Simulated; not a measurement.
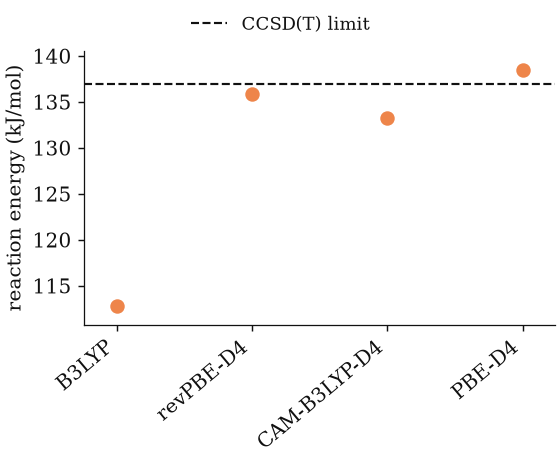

Electronic reaction energy of CH₇FOSi₂ (C[Si](O)(F)[SiH3]) → CH₆Si (C[SiH3]) + SiHOF (O[Si]F) [singlet] (SMILES in brackets) at several levels (functionals in def2-TZVPP unless a basis is named), isolated molecules at PBE0-D4 triple-zeta geometries, minima by their frequencies, no zero-point or thermal terms. The line is frozen-core CCSD(T) at the basis limit (MP2 extrapolated from triple and quadruple zeta, plus CCSD(T) less MP2 in a smaller set). No dispersion term is added to B3LYP. The limit lies 5.3 kJ/mol from CCSD(T)/def2-TZVPP, so the line itself is uncertain by a part of that.

**Which level comes closest to the line (CCSD(T) limit), and which misses most?**

Closest revPBE-D4 (135.9 kJ/mol), against 137.0 kJ/mol; farthest B3LYP (112.8 kJ/mol).

**Give the values.**

```tsv
level	kJ/mol	less CCSD(T) limit
B3LYP	112.8	−24.2
revPBE-D4	135.9	−1.1
CAM-B3LYP-D4	133.3	−3.7
PBE-D4	138.5	1.5
CCSD(T) limit	137.0	0.0
```
